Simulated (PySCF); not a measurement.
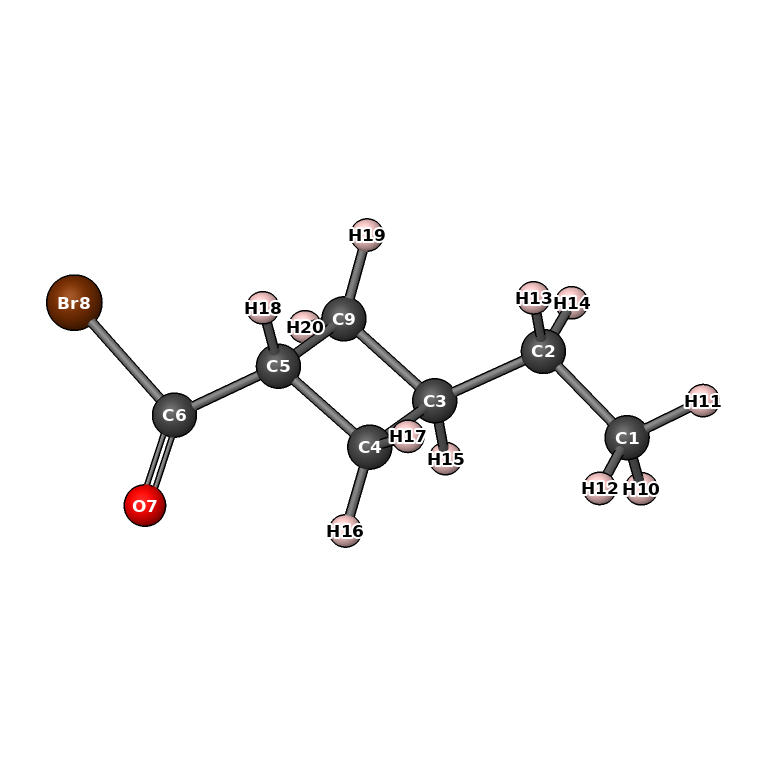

The questions are on Hirshfeld charges. Computed geometry: GFN2-xTB optimisation. No frequency run is at hand to confirm it as a minimum. Properties computed with PBE0/pcSseg-1, gas phase (PySCF 2.14.0).

Which atom carries the highest charge (most positive or least negative)?

Answer. C6 (0.18 e).

And the lowest?

Answer. O7 (−0.18 e).

Give the Hirshfeld charges atom by atom.

```
atom  value (e)
  C1      −0.12
  C2      −0.07
  C3      −0.02
  C4      −0.07
  C5      −0.03
  C6       0.18
  O7      −0.18
 Br8      −0.09
  C9      −0.07
 H10       0.04
 H11       0.04
 H12       0.04
 H13       0.04
 H14       0.04
 H15       0.04
 H16       0.04
 H17       0.04
 H18       0.05
 H19       0.05
 H20       0.04
```

The geometry is semi-empirical. Around Br such bond lengths and angles can be off by a tenth of an ångström or more and by several degrees, and values that hang on the shape move with them.

Run time: the PBE0/pcSseg-1 NMR shielding run behind this (20 atoms in its input) took 3 min of wall time on one thread (processor not recorded).
